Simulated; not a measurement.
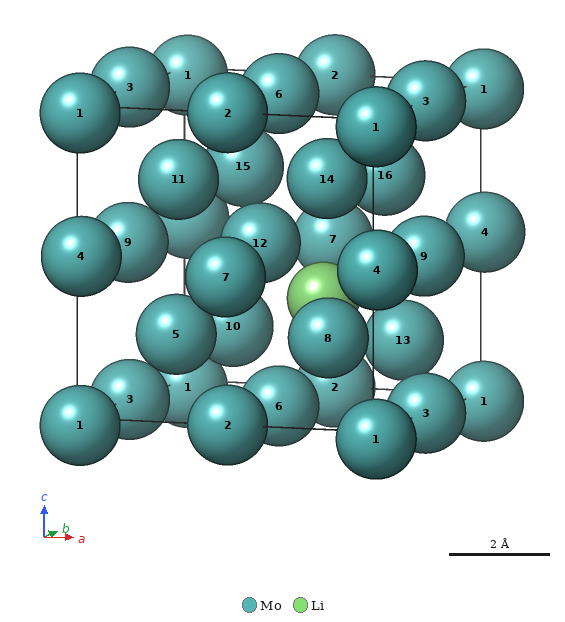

**Figure 1.** The structure as given in the input (spheres-only view of the cell of the calculation, seen slightly off an axis; atoms are numbered from 1 in the order of the input). An atom can appear more than once, as a periodic image.

# Molecular dynamics of LiMo16 (part 1 of 2)

System: LiMo16 (defect cell, 17 atoms in the cell).
Method: DFT PBE, scalar-relativistic, plane waves, PAW, no spin polarisation.

One setting was made poor on purpose. It belongs to a series of runs on one base structure; here: dynamics from the last frame of the run before. Figures and captions count atoms from 1; the log counts them from 0 in places.

## What the program printed
```
Warning: md: disabling space-group detection — thermal motion breaks the input geometry's symmetry, so no spatial operation reduces the k-mesh or symmetrises the density; time reversal is kept, so that k and −k are solved as one point where they differ and the mesh holds both, and exact exchange and, on two spinor components, a DFT+U term hold to it where the run has them: on two components no moment then forms, and a state that bears one, which a typed moment (crystal.atoms[].spin; refused beside efield: under a hybrid functional) reaches, can lie lower, under hf by electronvolts; crystal.symmetry.detect: false (a key that needs symmetry detection or time reversal refuses this as the deck is read) with time_reversal: false beside it drops time reversal too
band count auto-derived: 140 (N_el = 227.0; filled up to band 114; 137 by the electrons, moments and atoms)
Engine: dft, x86_64-unknown-linux-gnu
Pseudopotentials: kind: paw
Pseudopotential: Mo, paw, valence charge 14, recommended cutoff 420 eV (normal), Mo.paw
Pseudopotential: Li, paw, valence charge 3, recommended cutoff 420 eV (normal), Li.paw
Functional definition: PBE
  parameter kappa = 0.804
  parameter beta = 0.06672455060314922
  exchange = pbe_x(kappa = kappa, mu = beta*pi^2/3)
  correlation = pbe_c(beta = beta)
Crystal: 17 atoms, lattice volume = 250.047 Å³
Basis set: ecut = 420 eV, 4945 PW (Γ), exchange–correlation on 90×90×90 points (8 copies of the dense FFT grid, shifted against one another)
Bands: 140, of which v1, the nominal top of the filled ones, is band 114 counted from 1 (113 counted from 0)
Symmetry: 1 space group operations
k-points: 8
Non-local potential: Mo, projectors of the file, l = 0: 3, l = 1: 2, l = 2: 2, l = 3: 1
Non-local potential: Li, projectors of the file, l = 0: 3, l = 1: 2, l = 2: 1
PAW form: soft (Blöchl's): semilocal exchange-correlation on the pseudo side does not see the compensation charge
PAW one-centre angular grid: Mo, 590 points (default); XC on 64 Gauss nodes
PAW one-centre angular grid: Li, 110 points (default); XC on 64 Gauss nodes
Initial density: superposition of atomic densities (neutral atoms: chi_scale 0, normalization atom), corrected by the library's trained network
Initial wavefunctions: pseudopotential atomic-orbital guess
Functional: x = pbe(κ = 0.804, μ = 0.2195149727645171), c = pbe(β = 0.06672455060314922)
SCF iter   1: F=—  HF=-79493.268989 eV  |F-HF|=—  |Δ(HF+E_count)|=         —  Δρ=7.84e-3  dr2=2.79e-1  ethr=1.77e-3  ⟨swp⟩=5.0  Hψ=3634  notcnv=0
preconditioner: auto → Kerker (q_TF=auto, 2.685 Å⁻¹)  [metal: Δε(μ)=0.016 eV  Ē_g=4.522 eV  σ=0.150 eV  W_gap=0.03  n_scr=80 (ndim 8)  ℏωp=23.1 eV  f_vac=0.000  D(μ)=10.87/eV (n_scr^D=80)]
SCF iter   2: F=—  HF=-79493.249673 eV  |F-HF|=—  |Δ(HF+E_count)|=   1.93e-2  Δρ=4.09e-3  dr2=7.41e-2  ethr=1.23e-4  ⟨swp⟩=1.0  Hψ=1288  notcnv=0
SCF iter   3: F=—  HF=-79493.242256 eV  |F-HF|=—  |Δ(HF+E_count)|=   7.42e-3  Δρ=5.49e-4  dr2=1.06e-3  ethr=3.26e-5  ⟨swp⟩=2.1  Hψ=1324  notcnv=0
SCF iter   4: F=—  HF=-79493.242118 eV  |F-HF|=—  |Δ(HF+E_count)|=   1.38e-4  Δρ=8.90e-5  dr2=2.82e-5  ethr=4.65e-7  ⟨swp⟩=2.0  Hψ=1515  notcnv=0
SCF iter   5: F=—  HF=-79493.242116 eV  |F-HF|=—  |Δ(HF+E_count)|=   1.69e-6  Δρ=1.93e-5  dr2=1.13e-6  ethr=1.24e-8  ⟨swp⟩=2.0  Hψ=1516  notcnv=0
SCF iter   6: F=—  HF=-79493.241870 eV  |F-HF|=—  |Δ(HF+E_count)|=   2.46e-4  Δρ=4.16e-6  dr2=4.55e-8  ethr=4.97e-10  ⟨swp⟩=2.0  Hψ=1567  notcnv=0
SCF iter   7: F=-79493.241870 eV  HF=-79493.241870 eV  |F-HF|=6.55e-10  |Δ(HF+E_count)|=   3.04e-9  Δρ=8.19e-7  dr2=1.68e-9  ethr=7.49e-12  ⟨swp⟩=4.0  Hψ=3356  notcnv=0
SCF 1 converged in 7 iterations: F = -79493.241870 eV  dr2 = 1.68e-9
  greatest PAW one-centre occupation: 1.001 electrons in one spin orbital (limit 2), on the Li atom at site 16 (counted from 0), in its partial waves of l = 0
md step     0: t =     0.00 fs  T =  2100.0 K  F+E_penalty+E_count = -79493.24186953 eV  E_kin = 4.343136 eV  conserved = -79488.89873357 eV  (7 SCF iters)
Initial density: handed on by an earlier stage of this run
Initial wavefunctions: those handed on with the density
iter 1 solved again at ethr=2.39e-5 eV; its pass at ethr=3.10e-3 eV (dr2=5.44e-2 eV) is discarded
SCF iter   1: F=—  HF=-79493.159106 eV  |F-HF|=—  |Δ(HF+E_count)|=         —  Δρ=2.67e-3  dr2=5.55e-2  ethr=2.39e-5  ⟨swp⟩=1.0  Hψ=4634  notcnv=0
preconditioner: auto → Kerker (q_TF=auto, 2.685 Å⁻¹)  [metal: Δε(μ)=0.018 eV  Ē_g=4.523 eV  σ=0.150 eV  W_gap=0.03  n_scr=80 (ndim 8)  ℏωp=23.1 eV  f_vac=0.000  D(μ)=10.94/eV (n_scr^D=80)]
SCF iter   2: F=—  HF=-79493.155539 eV  |F-HF|=—  |Δ(HF+E_count)|=   3.57e-3  Δρ=1.40e-3  dr2=1.65e-2  ethr=2.39e-5  ⟨swp⟩=1.0  Hψ=1120  notcnv=0
SCF iter   3: F=—  HF=-79493.153943 eV  |F-HF|=—  |Δ(HF+E_count)|=   1.60e-3  Δρ=1.89e-4  dr2=2.28e-4  ethr=7.27e-6  ⟨swp⟩=2.0  Hψ=1171  notcnv=0
SCF iter   4: F=—  HF=-79493.153910 eV  |F-HF|=—  |Δ(HF+E_count)|=   3.28e-5  Δρ=3.88e-5  dr2=5.60e-6  ethr=1.00e-7  ⟨swp⟩=2.0  Hψ=1518  notcnv=0
SCF iter   5: F=—  HF=-79493.153668 eV  |F-HF|=—  |Δ(HF+E_count)|=   2.42e-4  Δρ=8.08e-6  dr2=2.32e-7  ethr=2.47e-9  ⟨swp⟩=2.0  Hψ=1979  notcnv=0
SCF iter   6: F=-79493.153668 eV  HF=-79493.153668 eV  |F-HF|=1.03e-8  |Δ(HF+E_count)|=   3.85e-8  Δρ=1.94e-6  dr2=1.62e-8  ethr=7.49e-12  ⟨swp⟩=4.0  Hψ=3402  notcnv=0
SCF 2 converged in 6 iterations: F = -79493.153668 eV  dr2 = 1.62e-8
md step     1: t =     1.00 fs  T =  2058.0 K  F+E_penalty+E_count = -79493.15366822 eV  E_kin = 4.256319 eV  conserved = -79488.89820726 eV  (6 SCF iters)
[... from here on the SCF iterations and repeated set-up lines of each step are left out, up to the last step ...]
SCF 3 converged in 6 iterations: F = -79493.073405 eV  dr2 = 1.40e-8
md step     2: t =     2.00 fs  T =  2023.0 K  F+E_penalty+E_count = -79493.07340481 eV  E_kin = 4.183893 eV  conserved = -79488.89782699 eV  (6 SCF iters)
md step     3: t =     3.00 fs  T =  2000.3 K  F+E_penalty+E_count = -79493.00699129 eV  E_kin = 4.137041 eV  conserved = -79488.89760659 eV  (6 SCF iters)
md step     4: t =     4.00 fs  T =  1993.4 K  F+E_penalty+E_count = -79492.95783967 eV  E_kin = 4.122579 eV  conserved = -79488.89753513 eV  (6 SCF iters)
md step     5: t =     5.00 fs  T =  2003.2 K  F+E_penalty+E_count = -79492.92703309 eV  E_kin = 4.142887 eV  conserved = -79488.89758077 eV  (4 SCF iters)
md step     6: t =     6.00 fs  T =  2029.0 K  F+E_penalty+E_count = -79492.91378980 eV  E_kin = 4.196260 eV  conserved = -79488.89770104 eV  (3 SCF iters)
md step     7: t =     7.00 fs  T =  2068.2 K  F+E_penalty+E_count = -79492.91607472 eV  E_kin = 4.277439 eV  conserved = -79488.89785388 eV  (3 SCF iters)
md step     8: t =     8.00 fs  T =  2117.0 K  F+E_penalty+E_count = -79492.93120439 eV  E_kin = 4.378222 eV  conserved = -79488.89800741 eV  (4 SCF iters)
md step     9: t =     9.00 fs  T =  2170.1 K  F+E_penalty+E_count = -79492.95632119 eV  E_kin = 4.488130 eV  conserved = -79488.89814603 eV  (3 SCF iters)
md step    10: t =    10.00 fs  T =  2221.9 K  F+E_penalty+E_count = -79492.98866174 eV  E_kin = 4.595212 eV  conserved = -79488.89827073 eV  (6 SCF iters)
md step    11: t =    11.00 fs  T =  2266.3 K  F+E_penalty+E_count = -79493.02561291 eV  E_kin = 4.687078 eV  conserved = -79488.89839579 eV  (4 SCF iters)
md step    12: t =    12.00 fs  T =  2297.8 K  F+E_penalty+E_count = -79493.06459844 eV  E_kin = 4.752171 eV  conserved = -79488.89854106 eV  (3 SCF iters)
md step    13: t =    13.00 fs  T =  2311.8 K  F+E_penalty+E_count = -79493.10288228 eV  E_kin = 4.781137 eV  conserved = -79488.89872581 eV  (3 SCF iters)
md step    14: t =    14.00 fs  T =  2305.5 K  F+E_penalty+E_count = -79493.13738573 eV  E_kin = 4.768057 eV  conserved = -79488.89896527 eV  (4 SCF iters)
md step    15: t =    15.00 fs  T =  2278.0 K  F+E_penalty+E_count = -79493.16460664 eV  E_kin = 4.711245 eV  conserved = -79488.89925966 eV  (3 SCF iters)
md step    16: t =    16.00 fs  T =  2230.7 K  F+E_penalty+E_count = -79493.18070303 eV  E_kin = 4.613372 eV  conserved = -79488.89959459 eV  (3 SCF iters)
md step    17: t =    17.00 fs  T =  2166.6 K  F+E_penalty+E_count = -79493.18175701 eV  E_kin = 4.480925 eV  conserved = -79488.89994357 eV  (3 SCF iters)
md step    18: t =    18.00 fs  T =  2090.4 K  F+E_penalty+E_count = -79493.16420270 eV  E_kin = 4.323215 eV  conserved = -79488.90026477 eV  (3 SCF iters)
md step    19: t =    19.00 fs  T =  2007.2 K  F+E_penalty+E_count = -79493.12536858 eV  E_kin = 4.151256 eV  conserved = -79488.90050166 eV  (3 SCF iters)
md step    20: t =    20.00 fs  T =  1922.9 K  F+E_penalty+E_count = -79493.06407486 eV  E_kin = 3.976835 eV  conserved = -79488.90059395 eV  (6 SCF iters)
md step    21: t =    21.00 fs  T =  1843.2 K  F+E_penalty+E_count = -79492.98123380 eV  E_kin = 3.812020 eV  conserved = -79488.90048459 eV  (3 SCF iters)
md step    22: t =    22.00 fs  T =  1774.1 K  F+E_penalty+E_count = -79492.88038880 eV  E_kin = 3.669148 eV  conserved = -79488.90013176 eV  (3 SCF iters)
md step    23: t =    23.00 fs  T =  1721.9 K  F+E_penalty+E_count = -79492.76805114 eV  E_kin = 3.561114 eV  conserved = -79488.89953423 eV  (3 SCF iters)
md step    24: t =    24.00 fs  T =  1693.1 K  F+E_penalty+E_count = -79492.65358662 eV  E_kin = 3.501630 eV  conserved = -79488.89875511 eV  (3 SCF iters)
md step    25: t =    25.00 fs  T =  1694.7 K  F+E_penalty+E_count = -79492.54838630 eV  E_kin = 3.504966 eV  conserved = -79488.89793161 eV  (3 SCF iters)
md step    26: t =    26.00 fs  T =  1733.3 K  F+E_penalty+E_count = -79492.46417057 eV  E_kin = 3.584703 eV  conserved = -79488.89725525 eV  (3 SCF iters)
md step    27: t =    27.00 fs  T =  1813.7 K  F+E_penalty+E_count = -79492.41051701 eV  E_kin = 3.751021 eV  conserved = -79488.89692619 eV  (3 SCF iters)
md step    28: t =    28.00 fs  T =  1937.1 K  F+E_penalty+E_count = -79492.39203010 eV  E_kin = 4.006309 eV  conserved = -79488.89708749 eV  (3 SCF iters)
md step    29: t =    29.00 fs  T =  2098.2 K  F+E_penalty+E_count = -79492.40589999 eV  E_kin = 4.339469 eV  conserved = -79488.89776834 eV  (4 SCF iters)
md step    30: t =    30.00 fs  T =  2282.4 K  F+E_penalty+E_count = -79492.44077146 eV  E_kin = 4.720471 eV  conserved = -79488.89885950 eV  (6 SCF iters)
md step    31: t =    31.00 fs  T =  2465.1 K  F+E_penalty+E_count = -79492.47767522 eV  E_kin = 5.098314 eV  conserved = -79488.90014305 eV  (3 SCF iters)
md step    32: t =    32.00 fs  T =  2614.1 K  F+E_penalty+E_count = -79492.49320259 eV  E_kin = 5.406454 eV  conserved = -79488.90136477 eV  (3 SCF iters)
md step    33: t =    33.00 fs  T =  2697.0 K  F+E_penalty+E_count = -79492.46431425 eV  E_kin = 5.577821 eV  conserved = -79488.90231339 eV  (4 SCF iters)
md step    34: t =    34.00 fs  T =  2691.2 K  F+E_penalty+E_count = -79492.37350891 eV  E_kin = 5.565928 eV  conserved = -79488.90284430 eV  (4 SCF iters)
md step    35: t =    35.00 fs  T =  2592.8 K  F+E_penalty+E_count = -79492.21296478 eV  E_kin = 5.362295 eV  conserved = -79488.90284458 eV  (4 SCF iters)
md step    36: t =    36.00 fs  T =  2417.8 K  F+E_penalty+E_count = -79491.98688390 eV  E_kin = 5.000343 eV  conserved = -79488.90219900 eV  (4 SCF iters)
md step    37: t =    37.00 fs  T =  2197.2 K  F+E_penalty+E_count = -79491.71194886 eV  E_kin = 4.544068 eV  conserved = -79488.90084466 eV  (4 SCF iters)
md step    38: t =    38.00 fs  T =  1967.4 K  F+E_penalty+E_count = -79491.41561428 eV  E_kin = 4.068854 eV  conserved = -79488.89890447 eV  (4 SCF iters)
md step    39: t =    39.00 fs  T =  1762.0 K  F+E_penalty+E_count = -79491.13182719 eV  E_kin = 3.644166 eV  conserved = -79488.89674194 eV  (3 SCF iters)
md step    40: t =    40.00 fs  T =  1607.0 K  F+E_penalty+E_count = -79490.89466360 eV  E_kin = 3.323596 eV  conserved = -79488.89488201 eV  (6 SCF iters)
md step    41: t =    41.00 fs  T =  1519.2 K  F+E_penalty+E_count = -79490.73133154 eV  E_kin = 3.142030 eV  conserved = -79488.89384036 eV  (3 SCF iters)
md step    42: t =    42.00 fs  T =  1507.0 K  F+E_penalty+E_count = -79490.65627833 eV  E_kin = 3.116703 eV  conserved = -79488.89392172 eV  (3 SCF iters)
md step    43: t =    43.00 fs  T =  1571.0 K  F+E_penalty+E_count = -79490.66798304 eV  E_kin = 3.249052 eV  conserved = -79488.89508383 eV  (4 SCF iters)
md step    44: t =    44.00 fs  T =  1704.7 K  F+E_penalty+E_count = -79490.74937190 eV  E_kin = 3.525610 eV  conserved = -79488.89696021 eV  (4 SCF iters)
md step    45: t =    45.00 fs  T =  1894.2 K  F+E_penalty+E_count = -79490.87159667 eV  E_kin = 3.917414 eV  conserved = -79488.89902726 eV  (4 SCF iters)
md step    46: t =    46.00 fs  T =  2117.1 K  F+E_penalty+E_count = -79490.99987020 eV  E_kin = 4.378580 eV  conserved = -79488.90080659 eV  (4 SCF iters)
md step    47: t =    47.00 fs  T =  2343.4 K  F+E_penalty+E_count = -79491.09979433 eV  E_kin = 4.846444 eV  conserved = -79488.90199684 eV  (3 SCF iters)
md step    48: t =    48.00 fs  T =  2537.1 K  F+E_penalty+E_count = -79491.14300974 eV  E_kin = 5.247136 eV  conserved = -79488.90249718 eV  (4 SCF iters)
md step    49: t =    49.00 fs  T =  2664.0 K  F+E_penalty+E_count = -79491.11165090 eV  E_kin = 5.509646 eV  conserved = -79488.90229850 eV  (4 SCF iters)
md step    50: t =    50.00 fs  T =  2701.3 K  F+E_penalty+E_count = -79491.00186638 eV  E_kin = 5.586745 eV  conserved = -79488.90134377 eV  (7 SCF iters)
md step    51: t =    51.00 fs  T =  2646.7 K  F+E_penalty+E_count = -79490.82652292 eV  E_kin = 5.473893 eV  conserved = -79488.89956928 eV  (5 SCF iters)
md step    52: t =    52.00 fs  T =  2521.1 K  F+E_penalty+E_count = -79490.61554138 eV  E_kin = 5.214129 eV  conserved = -79488.89709675 eV  (4 SCF iters)
md step    53: t =    53.00 fs  T =  2361.4 K  F+E_penalty+E_count = -79490.41145038 eV  E_kin = 4.883765 eV  conserved = -79488.89437000 eV  (4 SCF iters)
md step    54: t =    54.00 fs  T =  2207.7 K  F+E_penalty+E_count = -79490.25960220 eV  E_kin = 4.565977 eV  conserved = -79488.89211680 eV  (4 SCF iters)
md step    55: t =    55.00 fs  T =  2091.5 K  F+E_penalty+E_count = -79490.19550298 eV  E_kin = 4.325482 eV  conserved = -79488.89108087 eV  (3 SCF iters)
md step    56: t =    56.00 fs  T =  2027.8 K  F+E_penalty+E_count = -79490.23405826 eV  E_kin = 4.193809 eV  conserved = -79488.89161512 eV  (4 SCF iters)
md step    57: t =    57.00 fs  T =  2015.1 K  F+E_penalty+E_count = -79490.36572812 eV  E_kin = 4.167614 eV  conserved = -79488.89346712 eV  (4 SCF iters)
md step    58: t =    58.00 fs  T =  2039.0 K  F+E_penalty+E_count = -79490.56127288 eV  E_kin = 4.217068 eV  conserved = -79488.89596196 eV  (4 SCF iters)
md step    59: t =    59.00 fs  T =  2078.7 K  F+E_penalty+E_count = -79490.78201293 eV  E_kin = 4.299080 eV  conserved = -79488.89838431 eV  (4 SCF iters)
md step    60: t =    60.00 fs  T =  2113.2 K  F+E_penalty+E_count = -79490.99047599 eV  E_kin = 4.370483 eV  conserved = -79488.90025052 eV  (6 SCF iters)
md step    61: t =    61.00 fs  T =  2126.6 K  F+E_penalty+E_count = -79491.15782908 eV  E_kin = 4.398163 eV  conserved = -79488.90137427 eV  (4 SCF iters)
md step    62: t =    62.00 fs  T =  2110.4 K  F+E_penalty+E_count = -79491.26701823 eV  E_kin = 4.364635 eV  conserved = -79488.90180051 eV  (3 SCF iters)
md step    63: t =    63.00 fs  T =  2064.1 K  F+E_penalty+E_count = -79491.31233436 eV  E_kin = 4.268804 eV  conserved = -79488.90168479 eV  (4 SCF iters)
md step    64: t =    64.00 fs  T =  1993.5 K  F+E_penalty+E_count = -79491.29704179 eV  E_kin = 4.122966 eV  conserved = -79488.90118205 eV  (4 SCF iters)
md step    65: t =    65.00 fs  T =  1908.9 K  F+E_penalty+E_count = -79491.23061988 eV  E_kin = 3.947945 eV  conserved = -79488.90041142 eV  (3 SCF iters)
md step    66: t =    66.00 fs  T =  1822.0 K  F+E_penalty+E_count = -79491.12637282 eV  E_kin = 3.768229 eV  conserved = -79488.89947055 eV  (3 SCF iters)
md step    67: t =    67.00 fs  T =  1744.7 K  F+E_penalty+E_count = -79490.99951893 eV  E_kin = 3.608282 eV  conserved = -79488.89844567 eV  (4 SCF iters)
md step    68: t =    68.00 fs  T =  1687.7 K  F+E_penalty+E_count = -79490.86569444 eV  E_kin = 3.490418 eV  conserved = -79488.89742462 eV  (3 SCF iters)
md step    69: t =    69.00 fs  T =  1660.4 K  F+E_penalty+E_count = -79490.73976380 eV  E_kin = 3.433997 eV  conserved = -79488.89650368 eV  (3 SCF iters)
md step    70: t =    70.00 fs  T =  1670.7 K  F+E_penalty+E_count = -79490.63478350 eV  E_kin = 3.455227 eV  conserved = -79488.89577897 eV  (6 SCF iters)
md step    71: t =    71.00 fs  T =  1724.6 K  F+E_penalty+E_count = -79490.56101931 eV  E_kin = 3.566714 eV  conserved = -79488.89533036 eV  (3 SCF iters)
md step    72: t =    72.00 fs  T =  1825.8 K  F+E_penalty+E_count = -79490.52502064 eV  E_kin = 3.775965 eV  conserved = -79488.89520333 eV  (3 SCF iters)
md step    73: t =    73.00 fs  T =  1973.9 K  F+E_penalty+E_count = -79490.52886714 eV  E_kin = 4.082279 eV  conserved = -79488.89539489 eV  (3 SCF iters)
md step    74: t =    74.00 fs  T =  2162.3 K  F+E_penalty+E_count = -79490.56977211 eV  E_kin = 4.472020 eV  conserved = -79488.89584901 eV  (3 SCF iters)
md step    75: t =    75.00 fs  T =  2375.8 K  F+E_penalty+E_count = -79490.64025225 eV  E_kin = 4.913438 eV  conserved = -79488.89646872 eV  (4 SCF iters)
md step    76: t =    76.00 fs  T =  2588.8 K  F+E_penalty+E_count = -79490.72900787 eV  E_kin = 5.353996 eV  conserved = -79488.89714448 eV  (3 SCF iters)
md step    77: t =    77.00 fs  T =  2768.0 K  F+E_penalty+E_count = -79490.82250857 eV  E_kin = 5.724673 eV  conserved = -79488.89778443 eV  (3 SCF iters)
md step    78: t =    78.00 fs  T =  2879.0 K  F+E_penalty+E_count = -79490.90705892 eV  E_kin = 5.954329 eV  conserved = -79488.89833284 eV  (3 SCF iters)
md step    79: t =    79.00 fs  T =  2897.0 K  F+E_penalty+E_count = -79490.97091356 eV  E_kin = 5.991419 eV  conserved = -79488.89876958 eV  (3 SCF iters)
md step    80: t =    80.00 fs  T =  2815.5 K  F+E_penalty+E_count = -79491.00594522 eV  E_kin = 5.822880 eV  conserved = -79488.89909127 eV  (7 SCF iters)
md step    81: t =    81.00 fs  T =  2649.0 K  F+E_penalty+E_count = -79491.00846587 eV  E_kin = 5.478627 eV  conserved = -79488.89929829 eV  (4 SCF iters)
md step    82: t =    82.00 fs  T =  2426.7 K  F+E_penalty+E_count = -79490.97907254 eV  E_kin = 5.018757 eV  conserved = -79488.89938870 eV  (3 SCF iters)
md step    83: t =    83.00 fs  T =  2181.7 K  F+E_penalty+E_count = -79490.92176148 eV  E_kin = 4.512025 eV  conserved = -79488.89935957 eV  (3 SCF iters)
md step    84: t =    84.00 fs  T =  1942.6 K  F+E_penalty+E_count = -79490.84277543 eV  E_kin = 4.017689 eV  conserved = -79488.89920716 eV  (3 SCF iters)
md step    85: t =    85.00 fs  T =  1729.6 K  F+E_penalty+E_count = -79490.74957832 eV  E_kin = 3.577175 eV  conserved = -79488.89892994 eV  (4 SCF iters)
md step    86: t =    86.00 fs  T =  1554.3 K  F+E_penalty+E_count = -79490.65013163 eV  E_kin = 3.214608 eV  conserved = -79488.89854111 eV  (4 SCF iters)
md step    87: t =    87.00 fs  T =  1422.5 K  F+E_penalty+E_count = -79490.55245145 eV  E_kin = 2.941920 eV  conserved = -79488.89807279 eV  (3 SCF iters)
md step    88: t =    88.00 fs  T =  1336.8 K  F+E_penalty+E_count = -79490.46431684 eV  E_kin = 2.764743 eV  conserved = -79488.89757464 eV  (3 SCF iters)
md step    89: t =    89.00 fs  T =  1299.3 K  F+E_penalty+E_count = -79490.39298841 eV  E_kin = 2.687148 eV  conserved = -79488.89711061 eV  (3 SCF iters)
md step    90: t =    90.00 fs  T =  1312.6 K  F+E_penalty+E_count = -79490.34483448 eV  E_kin = 2.714667 eV  conserved = -79488.89675147 eV  (6 SCF iters)
md step    91: t =    91.00 fs  T =  1380.7 K  F+E_penalty+E_count = -79490.32481232 eV  E_kin = 2.855572 eV  conserved = -79488.89656218 eV  (4 SCF iters)
md step    92: t =    92.00 fs  T =  1508.7 K  F+E_penalty+E_count = -79490.33579874 eV  E_kin = 3.120192 eV  conserved = -79488.89658861 eV  (3 SCF iters)
md step    93: t =    93.00 fs  T =  1700.8 K  F+E_penalty+E_count = -79490.37782107 eV  E_kin = 3.517575 eV  conserved = -79488.89684361 eV  (3 SCF iters)
md step    94: t =    94.00 fs  T =  1957.5 K  F+E_penalty+E_count = -79490.44730410 eV  E_kin = 4.048360 eV  conserved = -79488.89729966 eV  (3 SCF iters)
md step    95: t =    95.00 fs  T =  2269.3 K  F+E_penalty+E_count = -79490.53655143 eV  E_kin = 4.693221 eV  conserved = -79488.89789129 eV  (3 SCF iters)
md step    96: t =    96.00 fs  T =  2610.5 K  F+E_penalty+E_count = -79490.63379521 eV  E_kin = 5.398962 eV  conserved = -79488.89852998 eV  (4 SCF iters)
```

The PBE dynamics run behind this (17 atoms in its input) took 5.8 min on 2 threads of AMD EPYC 9R45 (Zen 5), with a peak memory of 1.1 GiB. The command was `dft run input.yaml --threads 2 --pin off --max-ram 5120MiB --backend cpu --events-out ev --progress --plain --runs-dir out`. The host was shared, so the time is rough. The program was a development build.
